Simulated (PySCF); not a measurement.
# NMR shielding calculation of C4H9FOSi

- system: C4H9FOSi
- method: GIAO PBE0/pcSseg-1 NMR shielding, non-relativistic, gas phase (PySCF 2.14.0)

The geometry comes from this level: GFN2-xTB. It belongs to a series of runs on one base structure; here: PBE0/pcSseg-1; aux def2-universal-jkfit. Figures and captions count atoms from 1; the log counts them from 0 in places.

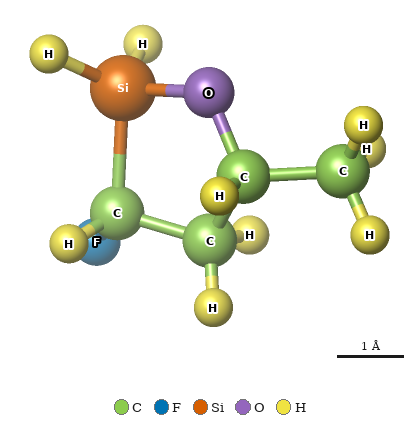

Fig. 1: The structure (ball-and-stick view, seen at a tilt).

Key numbers

```tsv
quantity	value
outcome	converged
total energy	−621.887454 hartree
HOMO	−7.98 eV
LUMO	0.29 eV
dipole moment	1.43 D
isotropic shielding, C	93.3 to 160.3 ppm
isotropic shielding, F	431.4 ppm
isotropic shielding, Si	360.2 ppm
isotropic shielding, O	281.4 ppm
isotropic shielding, H	26.1 to 30.5 ppm
hardware	1 CPU thread, shared host
wall time	22 s
peak memory	0.77 GiB
```

Remarks

Settings chosen away from the usual ones: PBE0/pcSseg-1; aux def2-universal-jkfit.

Input
```
{"job": {"kind": "nmr", "xc": "PBE0", "basis": "pcSseg-1", "pop": true, "scf": {"aux": "def2-universal-jkfit"}}, "charge": 0, "multiplicity": 1}
C      2.130802    -0.303973     0.201496
C      0.726714    -0.031147     0.719407
C     -0.313907    -0.988802     0.130282
C     -1.671875    -0.294908     0.198126
F     -2.519825    -0.806665    -0.772167
Si    -1.186108     1.554034    -0.037625
O      0.362673     1.302586     0.396757
H      2.429226    -1.317912     0.454180
H      2.833044     0.395647     0.646397
H      2.156967    -0.180472    -0.878226
H      0.718754    -0.109300     1.815218
H     -0.085229    -1.162672    -0.923441
H     -0.299369    -1.946525     0.650614
H     -2.172534    -0.493765     1.151860
H     -1.271022     1.973844    -1.428295
H     -1.845909     2.418973     0.931493
```

The first line tells a small driver script what to run in PySCF; the rest is the geometry in Å.

Launched with:
```bash
OMP_NUM_THREADS=1 python <driver script> task.json out
```

The program's output
```
final grid: 127920 points
cycle   1  E = -621.7721404005  dE =  8.627e-01  |g| = 8.033e-01  |ddm| = 3.487e+00
cycle   2  E = -621.6205080875  dE =  1.516e-01  |g| = 1.230e+00  |ddm| = 1.815e+00
cycle   3  E = -621.8846842166  dE = -2.642e-01  |g| = 1.149e-01  |ddm| = 1.293e+00
cycle   4  E = -621.8870433481  dE = -2.359e-03  |g| = 4.581e-02  |ddm| = 1.286e-01
cycle   5  E = -621.8874404415  dE = -3.971e-04  |g| = 9.192e-03  |ddm| = 3.955e-02
cycle   6  E = -621.8874508858  dE = -1.044e-05  |g| = 4.184e-03  |ddm| = 8.793e-03
cycle   7  E = -621.8874541004  dE = -3.215e-06  |g| = 3.514e-04  |ddm| = 3.144e-03
cycle   8  E = -621.8874541280  dE = -2.763e-08  |g| = 1.402e-04  |ddm| = 5.538e-04
cycle   9  E = -621.8874541326  dE = -4.600e-09  |g| = 3.796e-05  |ddm| = 1.632e-04
cycle  10  E = -621.8874541329  dE = -3.276e-10  |g| = 8.434e-06  |ddm| = 4.030e-05
converged SCF energy = -621.8874541329

GIAO shielding tensors (ppm)
atom      isotropic    diamagn.    paramagn.     s11        s22        s33       span
  0 C      160.296     246.354     -86.058    145.455    149.771    185.663     40.208
  1 C      110.940     244.848    -133.908     70.661    103.180    158.979     88.317
  2 C      141.129     251.952    -110.823    112.894    143.946    166.546     53.652
  3 C       93.299     248.517    -155.218     41.574     79.705    158.617    117.043
  4 F      431.445     471.949     -40.504    385.923    411.759    496.653    110.731
  5 Si     360.209     880.110    -519.901    328.329    332.028    420.270     91.941
  6 O      281.379     398.113    -116.734    249.793    268.098    326.246     76.453
  7 H       30.532      29.046       1.486     26.200     28.331     37.065     10.865
  8 H       29.867      28.409       1.457     25.791     27.336     36.472     10.681
  9 H       30.461      29.963       0.499     27.144     29.179     35.060      7.916
 10 H       27.571      31.160      -3.589     24.747     25.672     32.293      7.546
 11 H       29.818      32.665      -2.847     26.223     30.197     33.035      6.812
 12 H       29.178      31.333      -2.155     25.425     28.063     34.046      8.621
 13 H       26.098      30.250      -4.152     23.059     27.048     28.187      5.128
 14 H       26.698      29.282      -2.584     23.380     24.490     32.222      8.842
 15 H       26.791      28.886      -2.095     23.341     24.382     32.650      9.309
```

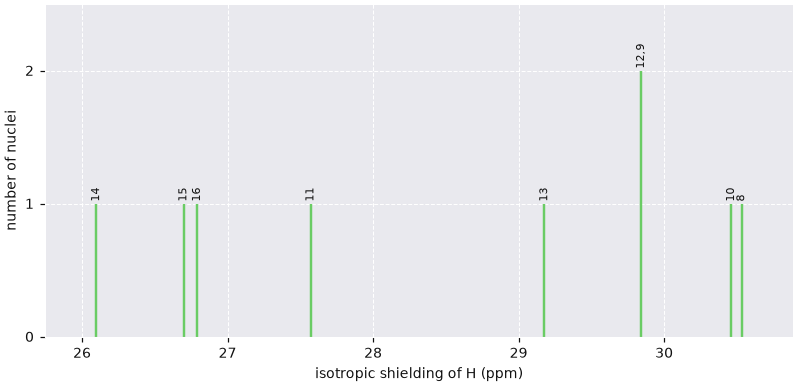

Fig. 2: Isotropic shieldings of the hydrogen nuclei in this fixed geometry, labelled by atom number; shielding grows to the right, so chemical shift grows to the left. The least shielded is H14 (26.1 ppm), the most shielded H8 (30.5 ppm).

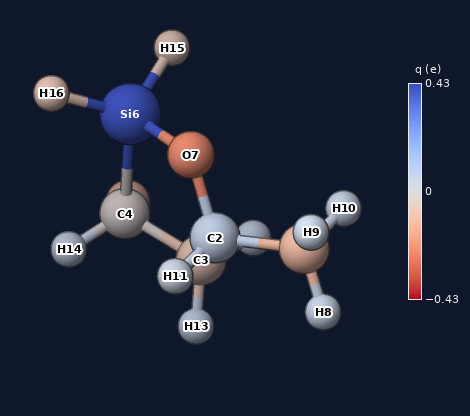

Fig. 3: Hirshfeld charges, as the colour of each atom (ball-and-stick view, seen at a tilt; atoms are numbered from 1 in the order of the input). By element: C −0.12 to +0.06, F −0.13, Si +0.41, O −0.24 and H −0.08 to +0.05 e.

Hardware: one thread of Arm Neoverse V1. The machine was shared with other jobs.
